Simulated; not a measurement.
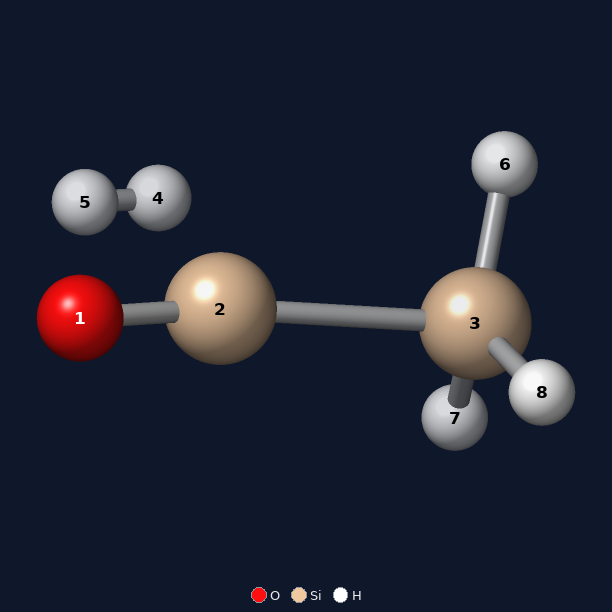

The atoms are numbered. The species has charge +1 and is a spin singlet. The geometry was computed by an optimisation with PBE0-D4/def2-TZVP. No frequency run is at hand to confirm it as a minimum.

Give these bond angles: O1–Si2–Si3, Si2–Si3–H6, Si2–Si3–H8, H6–Si3–H7, H6–Si3–H8.

| angle | degrees |
| --- | --- |
| O1–Si2–Si3 | 164.8 |
| Si2–Si3–H6 | 99.6 |
| Si2–Si3–H8 | 99.0 |
| H6–Si3–H7 | 116.8 |
| H6–Si3–H8 | 117.7 |

Time and hardware: the PBE0-D4/def2-TZVP run behind this (8 atoms in its input) took 38 s (wall time) on 2 threads of Arm Neoverse V1. The host was shared, so the time is rough. The program was a development build.
